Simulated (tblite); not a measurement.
Geometry relaxation of C4H6 (part 1 of 2)

System: C4H6 (1-butyne).
Method: GFN2-xTB geometry optimisation, gas phase (tblite 0.8.0).

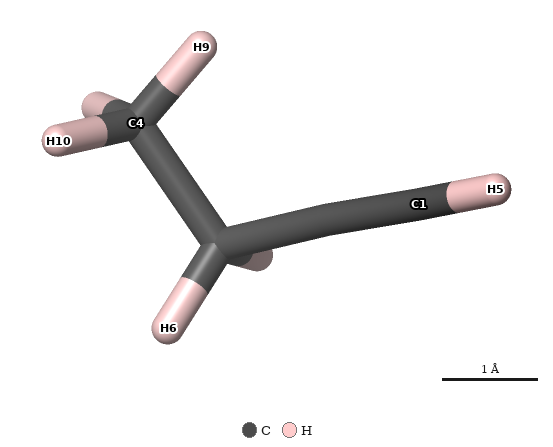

Fig. 1: The starting structure (stick view, seen at a tilt; atoms are numbered from 1 in the order of the input). Bond lengths as drawn: C–C 1.24 to 1.56 Å and C–H 1.05 to 1.11 Å.

**The input**
```
{"job": {"kind": "relax", "xc": "GFN2-xTB", "basis": "xTB"}, "charge": 0, "multiplicity": 1}
C      2.254800     0.015100    -0.090600
C      1.061800    -0.254800     0.088900
C     -0.314700    -0.612200     0.360400
C     -1.167200     0.546100    -0.248500
H      3.263900     0.273500    -0.244000
H     -0.497000    -0.720500     1.420200
H     -0.542200    -1.548100    -0.196400
H     -2.051600     0.107400    -0.661200
H     -0.557800     0.953900    -1.046900
H     -1.432200     1.249100     0.573100
```

The first line tells a small driver script what to run in tblite; the rest is the geometry in Å.

Machine: 1 CPU thread, shared host.

Command:
```bash
OMP_NUM_THREADS=1 python <driver script> task.json out
```

**Output**
```
step      E/eV     max force
  0    -313.89232    4.184
  1    -313.59659   12.049
  2    -314.04403    0.944
  3    -314.06937    0.545
  4    -314.10484    0.456
  5    -314.11076    0.271
  6    -314.11921    0.186
  7    -314.12132    0.164
  8    -314.12274    0.110
  9    -314.12365    0.102
 10    -314.12501    0.128
 11    -314.12637    0.133
 12    -314.12778    0.108
 13    -314.12926    0.144
 14    -314.13138    0.166
 15    -314.13462    0.247
 16    -314.13824    0.241
 17    -314.14099    0.153
 18    -314.14392    0.151
 19    -314.14684    0.248
 20    -314.15077    0.296
 21    -314.15573    0.245
 22    -314.16114    0.151
 23    -314.16584    0.164
 24    -314.16845    0.161
 25    -314.16949    0.115
 26    -314.16960    0.232
 27    -314.17131    0.126
 28    -314.17275    0.082
 29    -314.17546    0.115
 30    -314.17700    0.105
 31    -314.17857    0.112
 32    -314.18018    0.110
 33    -314.18193    0.091
 34    -314.18301    0.067
 35    -314.18362    0.061
 36    -314.18411    0.057
 37    -314.18453    0.064
 38    -314.18505    0.072
 39    -314.18567    0.069
 40    -314.18633    0.052
 41    -314.18657    0.046
 42    -314.18687    0.043
 43    -314.18716    0.051
 44    -314.18748    0.055
 45    -314.18775    0.056
 46    -314.18796    0.053
 47    -314.18818    0.052
 48    -314.18847    0.066
 49    -314.18871    0.055
 50    -314.18883    0.024
 51    -314.18886    0.012
 52    -314.18888    0.016
 53    -314.18889    0.015
 54    -314.18890    0.008
```

**Trajectory as extended XYZ (Å, eV, eV/Å), 46 of the 55 frames kept, from step=0 to step=54**
```
10
Properties=species:S:1:pos:R:3:forces:R:3 step=0 energy=-313.89232
C     2.2548    0.0151   -0.0906   -3.6900  -0.8230   0.5990
C     1.0618   -0.2548    0.0889    4.1570   0.4750  -0.0540
C    -0.3147   -0.6122    0.3604   -0.0450   0.3520  -1.2320
C    -1.1672    0.5461   -0.2485    0.3610  -0.5870   1.1500
H     3.2639    0.2735   -0.2440   -0.2210  -0.0220  -0.0520
H    -0.4970   -0.7205    1.4202    0.0080  -0.2030   0.1830
H    -0.5422   -1.5481   -0.1964    0.1170   0.3550   0.5140
H    -2.0516    0.1074   -0.6612   -0.6490   0.0900  -0.1970
H    -0.5578    0.9539   -1.0469   -0.3340   0.5600   0.0900
H    -1.4322    1.2491    0.5731    0.2960  -0.1970  -1.0010
10
Properties=species:S:1:pos:R:3:forces:R:3 step=1 energy=-313.59659
C     2.2021    0.0033   -0.0820   11.5880   2.7700  -1.7980
C     1.1212   -0.2481    0.0882  -11.1540  -3.0290   2.2250
C    -0.3154   -0.6072    0.3428    1.2070   0.4330  -0.2300
C    -1.1621    0.5377   -0.2321    0.1380  -0.4940  -0.0750
H     3.2608    0.2731   -0.2448   -1.6270  -0.3990   0.1890
H    -0.4969   -0.7234    1.4228    0.1990  -0.1230  -0.3910
H    -0.5405   -1.5431   -0.1891    0.1680   0.1790   0.2640
H    -2.0608    0.1086   -0.6640   -0.2360   0.2270   0.0380
H    -0.5626    0.9619   -1.0456   -0.4780   0.4000   0.3050
H    -1.4280    1.2463    0.5588    0.1970   0.0360  -0.5270
10
Properties=species:S:1:pos:R:3:forces:R:3 step=2 energy=-314.04403
C     2.2424    0.0131   -0.0882   -0.6890  -0.1420   0.1420
C     1.0837   -0.2597    0.0974    0.8900  -0.1700   0.2640
C    -0.3104   -0.6046    0.3391    0.2950   0.0810   0.1470
C    -1.1607    0.5343   -0.2298   -0.0340  -0.3630  -0.2840
H     3.2534    0.2714   -0.2441   -0.2500  -0.0460  -0.0160
H    -0.4961   -0.7243    1.4216    0.1500  -0.1230  -0.4120
H    -0.5395   -1.5415   -0.1868    0.0990   0.0990   0.2120
H    -2.0633    0.1098   -0.6643   -0.1700   0.2230   0.0750
H    -0.5653    0.9649   -1.0442   -0.4690   0.3730   0.3000
H    -1.4265    1.2460    0.5543    0.1770   0.0680  -0.4280
10
Properties=species:S:1:pos:R:3:forces:R:3 step=4 energy=-314.10484
C     2.2373    0.0132   -0.0849    0.3470   0.0900  -0.0270
C     1.1013   -0.2810    0.1228   -0.3160  -0.2300   0.2340
C    -0.2917   -0.6005    0.3379   -0.1140  -0.0830  -0.0350
C    -1.1610    0.5150   -0.2372   -0.0490   0.0860  -0.0770
H     3.2370    0.2682   -0.2454    0.1810   0.0420  -0.0520
H    -0.4867   -0.7328    1.4015    0.0380  -0.0620   0.1050
H    -0.5311   -1.5347   -0.1717    0.1140  -0.1480  -0.0110
H    -2.0788    0.1216   -0.6613   -0.1110  -0.0190   0.0440
H    -0.5945    0.9919   -1.0294   -0.1400   0.2390  -0.1310
H    -1.4140    1.2484    0.5228    0.0500   0.0850  -0.0500
10
Properties=species:S:1:pos:R:3:forces:R:3 step=5 energy=-314.11076
C     2.2379    0.0137   -0.0842    0.2200   0.0530  -0.0030
C     1.1032   -0.2869    0.1296   -0.1500  -0.1360   0.1480
C    -0.2910   -0.6012    0.3373   -0.1320  -0.0710  -0.0380
C    -1.1619    0.5133   -0.2397   -0.0380   0.1210  -0.0330
H     3.2377    0.2685   -0.2465    0.1650   0.0330  -0.0410
H    -0.4848   -0.7351    1.4000   -0.0010  -0.0470   0.1390
H    -0.5281   -1.5361   -0.1696    0.0940  -0.1730  -0.0440
H    -2.0828    0.1231   -0.6602   -0.0880  -0.0380   0.0400
H    -0.6011    0.9998   -1.0292   -0.0970   0.1830  -0.1740
H    -1.4113    1.2502    0.5174    0.0280   0.0760   0.0060
10
Properties=species:S:1:pos:R:3:forces:R:3 step=6 energy=-314.11921
C     2.2402    0.0147   -0.0824   -0.0610  -0.0350   0.0550
C     1.1074   -0.2985    0.1434    0.1570   0.0510  -0.0270
C    -0.2931   -0.6038    0.3359   -0.0320  -0.0290  -0.0090
C    -1.1642    0.5134   -0.2448   -0.0040   0.1070   0.0020
H     3.2426    0.2696   -0.2492    0.0480  -0.0040  -0.0030
H    -0.4819   -0.7400    1.4010   -0.0720  -0.0140   0.0860
H    -0.5210   -1.5430   -0.1676    0.0460  -0.1380  -0.0620
H    -2.0914    0.1248   -0.6571   -0.0150  -0.0310   0.0460
H    -0.6145    1.0169   -1.0333   -0.0590   0.0390  -0.1720
H    -1.4064    1.2551    0.5090   -0.0070   0.0530   0.0860
10
Properties=species:S:1:pos:R:3:forces:R:3 step=7 energy=-314.12132
C     2.2415    0.0148   -0.0812   -0.0700  -0.0410   0.0570
C     1.1091   -0.3009    0.1467    0.1390   0.0710  -0.0510
C    -0.2945   -0.6052    0.3356    0.0280  -0.0090  -0.0080
C    -1.1650    0.5157   -0.2465    0.0160   0.0530   0.0170
H     3.2452    0.2700   -0.2499   -0.0100  -0.0200   0.0130
H    -0.4824   -0.7414    1.4030   -0.0800  -0.0020   0.0130
H    -0.5183   -1.5475   -0.1684    0.0370  -0.0650  -0.0350
H    -2.0937    0.1245   -0.6554    0.0100  -0.0090   0.0520
H    -0.6188    1.0219   -1.0377   -0.0660  -0.0090  -0.1280
H    -1.4054    1.2574    0.5088   -0.0040   0.0320   0.0700
10
Properties=species:S:1:pos:R:3:forces:R:3 step=8 energy=-314.12274
C     2.2429    0.0145   -0.0797   -0.0100  -0.0250   0.0410
C     1.1108   -0.3013    0.1478    0.0290   0.0470  -0.0340
C    -0.2949   -0.6063    0.3353    0.0570   0.0110  -0.0120
C    -1.1652    0.5184   -0.2472    0.0290  -0.0050   0.0220
H     3.2468    0.2698   -0.2502   -0.0320  -0.0260   0.0200
H    -0.4844   -0.7423    1.4046   -0.0680   0.0040  -0.0600
H    -0.5159   -1.5516   -0.1698    0.0360   0.0160  -0.0020
H    -2.0947    0.1241   -0.6532    0.0230   0.0110   0.0610
H    -0.6227    1.0246   -1.0432   -0.0780  -0.0410  -0.0660
H    -1.4049    1.2596    0.5105    0.0140   0.0060   0.0310
10
Properties=species:S:1:pos:R:3:forces:R:3 step=10 energy=-314.12501
C     2.2457    0.0127   -0.0748    0.0890   0.0080   0.0080
C     1.1131   -0.2994    0.1479   -0.1260  -0.0060   0.0200
C    -0.2922   -0.6070    0.3335    0.0020   0.0370  -0.0240
C    -1.1635    0.5216   -0.2467    0.0060  -0.0460   0.0040
H     3.2477    0.2679   -0.2492    0.0170  -0.0130   0.0180
H    -0.4918   -0.7433    1.4024   -0.0200   0.0080  -0.0960
H    -0.5095   -1.5557   -0.1717    0.0320   0.0950   0.0090
H    -2.0949    0.1242   -0.6455    0.0020   0.0080   0.0710
H    -0.6340    1.0256   -1.0552   -0.0610  -0.0610   0.0260
H    -1.4026    1.2627    0.5142    0.0600  -0.0310  -0.0350
10
Properties=species:S:1:pos:R:3:forces:R:3 step=11 energy=-314.12637
C     2.2477    0.0111   -0.0709    0.0940   0.0150  -0.0020
C     1.1139   -0.2978    0.1482   -0.1270  -0.0110   0.0380
C    -0.2900   -0.6064    0.3317   -0.0390   0.0430  -0.0260
C    -1.1622    0.5224   -0.2462   -0.0250  -0.0410  -0.0130
H     3.2483    0.2662   -0.2480    0.0510  -0.0050   0.0180
H    -0.4973   -0.7438    1.3982    0.0060   0.0080  -0.0670
H    -0.5044   -1.5561   -0.1726    0.0200   0.0980  -0.0140
H    -2.0952    0.1246   -0.6385   -0.0350  -0.0120   0.0680
H    -0.6435    1.0250   -1.0626   -0.0270  -0.0600   0.0520
H    -1.3995    1.2641    0.5155    0.0810  -0.0350  -0.0510
10
Properties=species:S:1:pos:R:3:forces:R:3 step=12 energy=-314.12778
C     2.2501    0.0094   -0.0664    0.0590   0.0110  -0.0060
C     1.1145   -0.2959    0.1491   -0.0600   0.0070   0.0390
C    -0.2883   -0.6049    0.3292   -0.0580   0.0360  -0.0210
C    -1.1613    0.5225   -0.2458   -0.0580  -0.0230  -0.0290
H     3.2498    0.2641   -0.2464    0.0670  -0.0030   0.0210
H    -0.5031   -0.7443    1.3925    0.0260   0.0070  -0.0120
H    -0.4986   -1.5546   -0.1739    0.0010   0.0700  -0.0540
H    -2.0965    0.1248   -0.6296   -0.0830  -0.0380   0.0580
H    -0.6543    1.0233   -1.0695    0.0170  -0.0500   0.0480
H    -1.3944    1.2649    0.5158    0.0900  -0.0180  -0.0450
10
Properties=species:S:1:pos:R:3:forces:R:3 step=13 energy=-314.12926
C     2.2528    0.0076   -0.0618    0.0030   0.0030  -0.0040
C     1.1149   -0.2935    0.1506    0.0330   0.0380   0.0280
C    -0.2875   -0.6026    0.3262   -0.0450   0.0170  -0.0100
C    -1.1616    0.5220   -0.2460   -0.0800  -0.0030  -0.0350
H     3.2525    0.2620   -0.2442    0.0590  -0.0070   0.0300
H    -0.5086   -0.7446    1.3865    0.0370   0.0040   0.0440
H    -0.4927   -1.5519   -0.1764   -0.0190   0.0280  -0.0940
H    -2.0995    0.1243   -0.6194   -0.1240  -0.0570   0.0450
H    -0.6650    1.0206   -1.0757    0.0540  -0.0360   0.0200
H    -1.3875    1.2655    0.5153    0.0820   0.0130  -0.0250
10
Properties=species:S:1:pos:R:3:forces:R:3 step=14 energy=-314.13138
C     2.2570    0.0052   -0.0555   -0.0670  -0.0050  -0.0020
C     1.1158   -0.2893    0.1534    0.1360   0.0750   0.0090
C    -0.2870   -0.5990    0.3220   -0.0050  -0.0150   0.0080
C    -1.1636    0.5211   -0.2470   -0.0900   0.0140  -0.0320
H     3.2573    0.2587   -0.2405    0.0300  -0.0170   0.0450
H    -0.5155   -0.7451    1.3788    0.0490  -0.0030   0.0950
H    -0.4848   -1.5473   -0.1820   -0.0400  -0.0190  -0.1310
H    -2.1064    0.1223   -0.6040   -0.1510  -0.0610   0.0330
H    -0.6790    1.0160   -1.0842    0.0800  -0.0260  -0.0220
H    -1.3761    1.2668    0.5141    0.0570   0.0570  -0.0010
10
Properties=species:S:1:pos:R:3:forces:R:3 step=16 energy=-314.13824
C     2.2731   -0.0022   -0.0336   -0.1800   0.0040  -0.0140
C     1.1216   -0.2695    0.1640    0.2160   0.1020  -0.0330
C    -0.2846   -0.5883    0.3073    0.0800  -0.0910   0.0370
C    -1.1766    0.5191   -0.2525   -0.0420   0.0270   0.0220
H     3.2766    0.2451   -0.2230   -0.0550  -0.0380   0.0890
H    -0.5371   -0.7469    1.3568    0.1040  -0.0420   0.1140
H    -0.4586   -1.5316   -0.2119   -0.0590  -0.0730  -0.1440
H    -2.1406    0.1120   -0.5448   -0.0610   0.0280   0.0300
H    -0.7249    0.9955   -1.1174    0.0360  -0.0470  -0.0760
H    -1.3312    1.2760    0.5100   -0.0400   0.1290  -0.0250
10
Properties=species:S:1:pos:R:3:forces:R:3 step=17 energy=-314.14099
C     2.2776   -0.0035   -0.0279   -0.1180   0.0260  -0.0260
C     1.1240   -0.2608    0.1672    0.0850   0.0520  -0.0300
C    -0.2830   -0.5862    0.3032    0.0570  -0.0760   0.0240
C    -1.1828    0.5186   -0.2541    0.0270   0.0070   0.0570
H     3.2826    0.2399   -0.2148   -0.0560  -0.0320   0.0930
H    -0.5408   -0.7480    1.3523    0.1230  -0.0630   0.0660
H    -0.4521   -1.5263   -0.2259   -0.0390  -0.0500  -0.0960
H    -2.1541    0.1085   -0.5245    0.0130   0.0780   0.0340
H    -0.7372    0.9860   -1.1282   -0.0200  -0.0640  -0.0650
H    -1.3165    1.2813    0.5076   -0.0720   0.1220  -0.0570
10
Properties=species:S:1:pos:R:3:forces:R:3 step=18 energy=-314.14392
C     2.2787   -0.0027   -0.0267    0.0060   0.0510  -0.0360
C     1.1251   -0.2538    0.1681   -0.1130  -0.0270  -0.0150
C    -0.2816   -0.5869    0.3018    0.0040  -0.0340   0.0010
C    -1.1871    0.5181   -0.2539    0.0970  -0.0180   0.0700
H     3.2851    0.2362   -0.2071   -0.0280  -0.0140   0.0810
H    -0.5379   -0.7499    1.3529    0.1250  -0.0840  -0.0050
H    -0.4513   -1.5234   -0.2380   -0.0050  -0.0030  -0.0180
H    -2.1629    0.1075   -0.5127    0.0690   0.1060   0.0370
H    -0.7409    0.9770   -1.1338   -0.0750  -0.0750  -0.0410
H    -1.3095    1.2872    0.5045   -0.0800   0.0970  -0.0750
10
Properties=species:S:1:pos:R:3:forces:R:3 step=19 energy=-314.14684
C     2.2785   -0.0010   -0.0267    0.0880   0.0610  -0.0350
C     1.1251   -0.2482    0.1682   -0.2310  -0.0910  -0.0070
C    -0.2803   -0.5886    0.3010   -0.0450   0.0070  -0.0170
C    -1.1889    0.5176   -0.2522    0.1020  -0.0160   0.0490
H     3.2865    0.2329   -0.1988    0.0050   0.0070   0.0650
H    -0.5322   -0.7533    1.3543    0.1130  -0.1010  -0.0660
H    -0.4514   -1.5215   -0.2490    0.0230   0.0470   0.0560
H    -2.1690    0.1088   -0.5027    0.1120   0.1140   0.0440
H    -0.7446    0.9679   -1.1394   -0.1070  -0.0840  -0.0010
H    -1.3059    1.2947    0.5005   -0.0590   0.0560  -0.0880
10
Properties=species:S:1:pos:R:3:forces:R:3 step=20 energy=-314.15077
C     2.2785    0.0013   -0.0250    0.1230   0.0570  -0.0220
C     1.1244   -0.2407    0.1687   -0.2600  -0.1410  -0.0140
C    -0.2785   -0.5902    0.2985   -0.0880   0.0560  -0.0350
C    -1.1901    0.5170   -0.2494    0.0530   0.0120   0.0100
H     3.2893    0.2274   -0.1851    0.0330   0.0310   0.0480
H    -0.5243   -0.7605    1.3532    0.0850  -0.1150  -0.1090
H    -0.4485   -1.5180   -0.2645    0.0400   0.0860   0.1250
H    -2.1773    0.1125   -0.4837    0.1450   0.1040   0.0510
H    -0.7565    0.9535   -1.1506   -0.1180  -0.0880   0.0480
H    -1.2991    1.3071    0.4931   -0.0140  -0.0020  -0.1000
10
Properties=species:S:1:pos:R:3:forces:R:3 step=22 energy=-314.16114
C     2.2821    0.0059   -0.0119    0.0430   0.0160   0.0280
C     1.1228   -0.2235    0.1718   -0.0280  -0.1250  -0.0790
C    -0.2748   -0.5880    0.2850   -0.0860   0.1020  -0.0360
C    -1.1948    0.5169   -0.2437   -0.0920   0.0920  -0.0760
H     3.3016    0.2104   -0.1411    0.0320   0.0690   0.0230
H    -0.5078   -0.7888    1.3355   -0.0100  -0.0990  -0.0750
H    -0.4286   -1.5013   -0.3045    0.0010   0.0570   0.1400
H    -2.2005    0.1267   -0.4115    0.1110   0.0240   0.0440
H    -0.8147    0.9078   -1.1898   -0.0590  -0.0620   0.1040
H    -1.2675    1.3431    0.4651    0.0890  -0.0730  -0.0740
10
Properties=species:S:1:pos:R:3:forces:R:3 step=23 energy=-314.16584
C     2.2864    0.0069   -0.0009   -0.0330  -0.0050   0.0460
C     1.1236   -0.2169    0.1731    0.1090  -0.0640  -0.1050
C    -0.2736   -0.5824    0.2752   -0.0350   0.0590  -0.0150
C    -1.1999    0.5184   -0.2433   -0.1060   0.0820  -0.0680
H     3.3096    0.2022   -0.1179    0.0140   0.0740   0.0210
H    -0.5045   -0.8052    1.3203   -0.0430  -0.0580  -0.0150
H    -0.4144   -1.4900   -0.3219   -0.0480  -0.0050   0.0690
H    -2.2124    0.1336   -0.3679    0.0630  -0.0050   0.0350
H    -0.8529    0.8836   -1.2107   -0.0190  -0.0300   0.0800
H    -1.2440    1.3591    0.4489    0.0980  -0.0490  -0.0490
10
Properties=species:S:1:pos:R:3:forces:R:3 step=24 energy=-314.16845
C     2.2905    0.0072    0.0084   -0.0450  -0.0080   0.0460
C     1.1255   -0.2133    0.1727    0.1230  -0.0210  -0.1010
C    -0.2729   -0.5768    0.2676    0.0050  -0.0020   0.0000
C    -1.2055    0.5204   -0.2445   -0.0470   0.0300  -0.0170
H     3.3157    0.1975   -0.1013    0.0030   0.0730   0.0210
H    -0.5047   -0.8172    1.3081   -0.0490  -0.0120   0.0210
H    -0.4043   -1.4815   -0.3330   -0.0830  -0.0480   0.0050
H    -2.2206    0.1377   -0.3352    0.0140  -0.0150   0.0250
H    -0.8817    0.8663   -1.2245    0.0030   0.0030   0.0260
H    -1.2241    1.3690    0.4366    0.0790  -0.0020  -0.0270
10
Properties=species:S:1:pos:R:3:forces:R:3 step=25 energy=-314.16949
C     2.2944    0.0071    0.0163   -0.0320  -0.0030   0.0390
C     1.1276   -0.2098    0.1716    0.0770  -0.0120  -0.0840
C    -0.2719   -0.5732    0.2618    0.0180  -0.0510  -0.0010
C    -1.2100    0.5218   -0.2452   -0.0090   0.0000  -0.0050
H     3.3208    0.1947   -0.0890   -0.0040   0.0720   0.0220
H    -0.5068   -0.8250    1.2995   -0.0330   0.0190   0.0190
H    -0.3977   -1.4761   -0.3426   -0.0960  -0.0480  -0.0130
H    -2.2279    0.1396   -0.3099    0.0330   0.0090   0.0210
H    -0.9031    0.8537   -1.2358   -0.0080   0.0090   0.0410
H    -1.2077    1.3765    0.4283    0.0530   0.0060  -0.0390
10
Properties=species:S:1:pos:R:3:forces:R:3 step=26 energy=-314.16960
C     2.2948    0.0089    0.0195    0.0870   0.0180   0.0200
C     1.1291   -0.2135    0.1648   -0.0900  -0.0100  -0.0320
C    -0.2722   -0.5717    0.2596    0.0300  -0.0820   0.0020
C    -1.2127    0.5239   -0.2458    0.1730  -0.1130   0.1050
H     3.3210    0.1984   -0.0815    0.0050   0.0670   0.0140
H    -0.5050   -0.8318    1.2960   -0.0240   0.0670   0.0260
H    -0.4011   -1.4746   -0.3423   -0.1030  -0.0700  -0.0610
H    -2.2249    0.1436   -0.3006   -0.1660  -0.0560   0.0160
H    -0.9113    0.8467   -1.2343    0.0450   0.0680  -0.1510
H    -1.2000    1.3794    0.4196    0.0420   0.1100   0.0600
10
Properties=species:S:1:pos:R:3:forces:R:3 step=28 energy=-314.17275
C     2.2991    0.0093    0.0275    0.0200   0.0080   0.0190
C     1.1306   -0.2099    0.1609   -0.0500  -0.0390  -0.0140
C    -0.2703   -0.5736    0.2548    0.0090  -0.0690  -0.0240
C    -1.2130    0.5228   -0.2444    0.0410  -0.0330   0.0010
H     3.3260    0.1995   -0.0697   -0.0120   0.0670   0.0150
H    -0.5076   -0.8355    1.2911    0.0150   0.0570  -0.0150
H    -0.4011   -1.4738   -0.3544   -0.0780  -0.0250  -0.0080
H    -2.2337    0.1443   -0.2777    0.0310   0.0310   0.0230
H    -0.9280    0.8372   -1.2467   -0.0070   0.0080   0.0220
H    -1.1841    1.3890    0.4134    0.0310  -0.0060  -0.0190
```

The GFN2-xTB geometry optimisation behind this (10 atoms in its input) took 0.24 s (wall time) on one thread of Arm Neoverse N1. The machine was shared with other jobs, which can slow a run.
